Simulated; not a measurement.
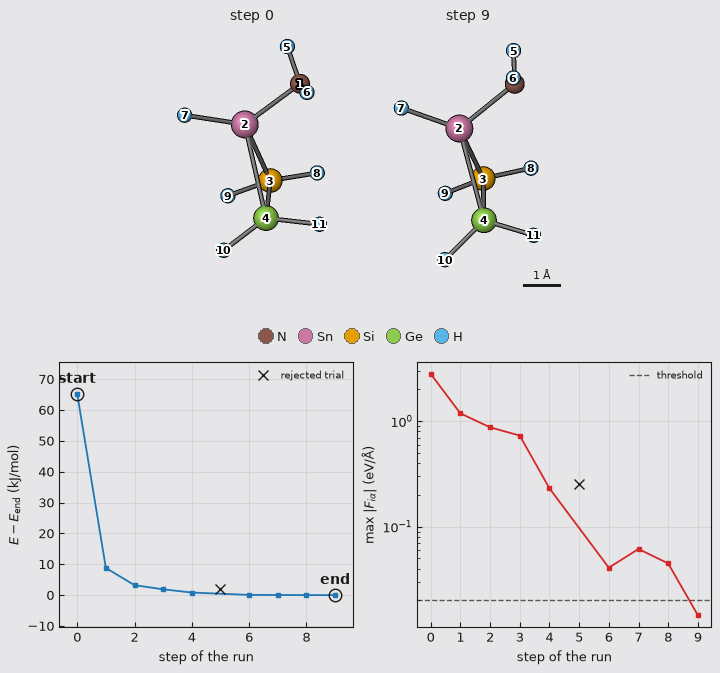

First and last geometry of a relaxation of SnGeSiNH7, with the history of the run. Style: ball-and-stick. Shown from a free direction.

The run was meant to prepare an end point of a later path (hydrogen shift) calculation, from a guessed geometry; whether the relaxed structure still is that end point isn't judged here.

Theory: RKS PBE0-D4/def2-SVP. Settings: no spin polarisation; force threshold 0.02 eV/Å; at most 50 steps.

**What do the curves and the structures tell?**

It converged. The largest move after the best rigid fit is that of H6, 0.51 Å. By element the largest moves are H 0.51 Å, Sn 0.26 Å, N 0.19 Å, Si 0.10 Å, Ge 0.09 Å. Near-neighbour distances that change, for instance: Si3–Ge4 2.315 → 2.415 Å, Si3–H8 1.404 → 1.493 Å, Sn2–Si3 2.491 → 2.570 Å, Ge4–H10 1.475 → 1.538 Å. Bond angles that change, for instance: Ge4–Sn2–H7 108.3° → 123.5°, H10–Ge4–H11 127.2° → 112.2°, Sn2–Ge4–H11 109.8° → 119.7°. After 8 accepted moves (9 points after the start) the energy has fallen by 65.2 kJ/mol. Largest force component: 2.8 eV/Å at the start, 0.014 eV/Å at the end. The line search rejected the trial step at point 5 of the run, counted from 0. Cost: 51 s on 2 threads of AMD EPYC 7R43 64-Core Processor (Zen 3) (shared host), peak memory 0.37 GiB.

| step | E − E(0), kJ/mol | largest force component, eV/Å | note |
| --- | --- | --- | --- |
| 0 | 0.00 | 2.8133 |  |
| 1 | -56.40 | 1.1871 |  |
| 2 | -61.98 | 0.8754 |  |
| 3 | -63.32 | 0.7313 |  |
| 4 | -64.37 | 0.2312 |  |
| 5 | -63.22 | 0.2539 | rejected |
| 6 | -65.13 | 0.0409 |  |
| 7 | -65.16 | 0.0615 |  |
| 8 | -65.19 | 0.0449 |  |
| 9 | -65.21 | 0.0145 |  |
